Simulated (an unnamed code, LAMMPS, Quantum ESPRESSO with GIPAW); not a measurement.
# Separating shift and quadrupolar coupling in 27Al MQMAS of a model aluminosilicate glass

The model is an aluminosilicate glass of 38 atoms, Si7Al6BaO24, relaxed by DFT; shifts by GIPAW (PBE, against aqueous Al3+), field gradients by PAW. The triple-quantum MAS spectrum is simulated at 20 T (222.1 MHz, spin 5/2), sheared, with both axes in ppm so that δ_F1 = δ_iso − (10/17) δ_QIS and the centre of gravity δ_F2 = δ_iso + δ_QIS.

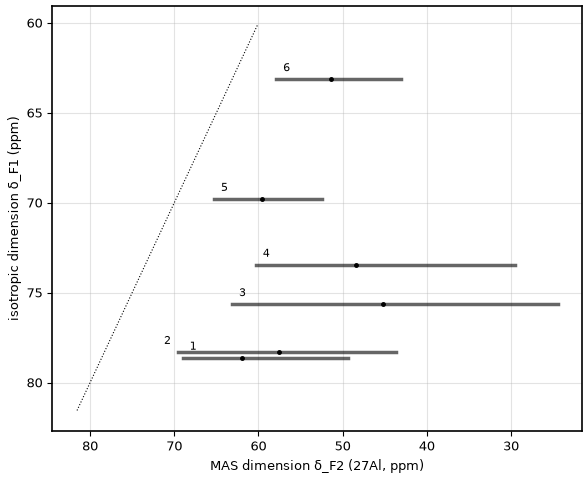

Each bar is the ridge of one atom, or of like atoms, drawn over its width; the dot is its centre of gravity, and the dotted line is δ_F1 = δ_F2.

```tsv
ridge	atoms	δ_F1 (ppm)	δ_F2 (ppm)
1	1	78.63	61.93
2	1	78.31	57.52
3	1	75.66	45.24
4	1	73.46	48.36
5	1	69.80	59.57
6	1	63.14	51.33
```

Q: What are the isotropic shift and the quadrupolar product behind each ridge?

δ_iso = (17 δ_F1 + 10 δ_F2) / 27 and δ_QIS = (17/27)(δ_F2 − δ_F1) = −6000 (P_Q/ν0)² ppm, with P_Q = |C_Q| (1 + η²/3)^½.

```tsv
ridge	δ_iso (ppm)	P_Q (MHz)	surroundings in the model	mean bond (Å)	bridge angle (°)
1	72.4	9.30	Al[4]	1.782	128
2	70.6	10.37	Al[4]	1.784	128
3	64.4	12.55	Al[4]	1.789	142
4	64.2	11.40	Al[4]	1.777	135
5	66.0	7.28	Al[4]	1.785	140
6	58.8	7.82	Al[4]	1.775	148
```

The last columns come from the model and can't be read from the spectrum alone. Sites with P_Q over about 8 MHz are hard to excite and would be weak in a measured spectrum. Over the 6 sites of class Al[4], δ_iso falls with the mean bridging angle, by 0.59 ppm for each degree (correlation -0.94; few points, so a rough guide). The shares of structural units belong to this one small cell, cooled at 50 K/ps, and are not those of a real glass; strain and the lack of motion tend to raise C_Q of tetrahedral and modifier sites. In tests on four oxide crystals this set-up gave field gradients 4 to 9 % above those of a second PAW code at oxygen, and 6 % below at Al in corundum. Spin-orbit coupling is missing, which matters for the heavy atoms and their light neighbours. The response used a single k-point, (¼, ¼, ¼). In tests on three oxide cells of about 25 atoms that left errors of 1 to 3.5 ppm on Si and Al, under 1 ppm on B, Li and H and 5 to 12 ppm on O (r.m.s., against a shifted 2×2×2 mesh); other nuclei were not tested. Spans missed by up to 10 ppm on Si and Al and by tens of ppm on O, so none are given for anions. The reference line of 27Al has a scatter of 4.0 ppm.

Wall times in the study that this comes from, which may hold more runs than are used here (PBE, BaAl6Si7O24, 38 atoms), on shared hosts:

| program | run | k-mesh | cutoff | hardware | wall time |
| --- | --- | --- | --- | --- | --- |
| unnamed code | SCF and fields at the nuclei | 2×2×2 | 420 eV | 4 threads of Arm Neoverse V1 | 23 s |

Each time is that of one step. Some steps read the files of earlier runs, which need not all be listed here.

[Logs are printed without paths, hosts, clocks, repeated set-up lines and the standing remarks that a program may print on its own settings, such as how far it seeks lower states.]

[Hosts, paths, dates, database ids (printed as entryN), source tags and the programs' standing remarks are cut or masked in the printed files.]

[Where a shifted k mesh is named, it is that of the shielding runs; field gradients and relaxations by the unnamed code can have run on the unshifted mesh.]

[This study's Quantum ESPRESSO runs used a patched development version (8.0dev).]
